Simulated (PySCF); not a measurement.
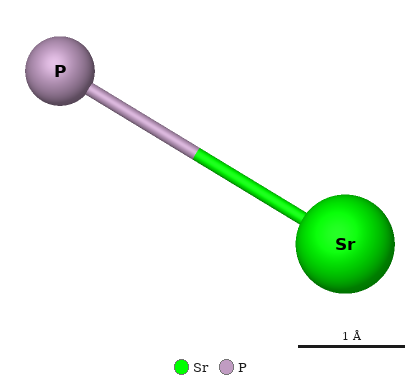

A diatomic species, drawn at its PBEsol/3-21G (UKS) bond length. Charge +1, triplet. Singly occupied orbitals: π↑↑. Program: PySCF 2.14.0; non-relativistic.

Give the equilibrium distance, the harmonic wavenumber and the dissociation energy to ground-configuration atoms with CCSD(T)/3-21G (ROHF); CCSD/3-21G (ROHF); MN15/3-21G (UKS); PBEsol/3-21G (UKS).

The species is SrP⁺.

| level | r_e (Å) | ω_e (cm⁻¹) | D_e (eV) |
| --- | --- | --- | --- |
| CCSD(T)/3-21G (ROHF) | 3.441 | 125 | 0.36 |
| CCSD/3-21G (ROHF) | 3.443 | 124 | 0.31 |
| MN15/3-21G (UKS) | 3.249 | 164 | 0.78 |
| PBEsol/3-21G (UKS) | 3.182 | 186 | 0.92 |

The run warned: large T1 diagnostic. The determinant isn't a pure spin state (⟨S²⟩ up to 2.42).
